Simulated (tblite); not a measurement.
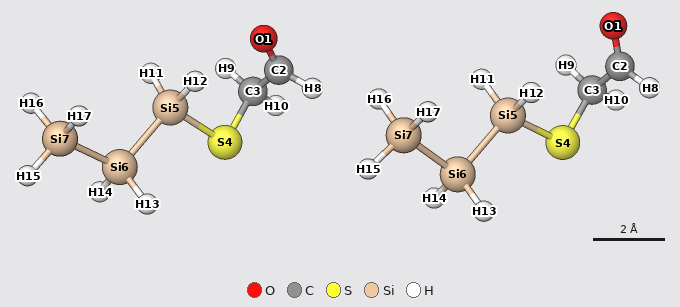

Two geometries of C2H10OSSi3, drawn at one scale. One is the start of a relaxation, the other its converged end. The picture is a ball-and-stick view, seen from a free direction.

Level of theory: tblite, GFN2-xTB geometry optimisation, gas phase. 

Question: Which of the two is the end point?

Answer: The left one is the relaxed one. After 88 geometry steps the energy has fallen by 20.0 kJ/mol. The atom that moves furthest after the best rigid fit is O1 (0.54 Å). Largest moves by element: O 0.54 Å, H 0.35 Å, Si 0.23 Å, S 0.12 Å, C 0.11 Å. Some distances before and after: Si6–H13 1.504 → 1.471 Å, Si5–H11 1.493 → 1.464 Å, S4–Si5 2.150 → 2.176 Å, Si5–Si6 2.296 → 2.318 Å. Among the angles between lasting bonds that change: C2–C3–S4 110.5° → 100.8°, Si5–Si6–Si7 103.8° → 112.4°, Si6–Si5–H11 110.6° → 116.6°. Among other motions, groups turn about C2–C3 by about 20°. The run took 1.5 s on 1 thread of Arm Neoverse N1, with other jobs on the host.
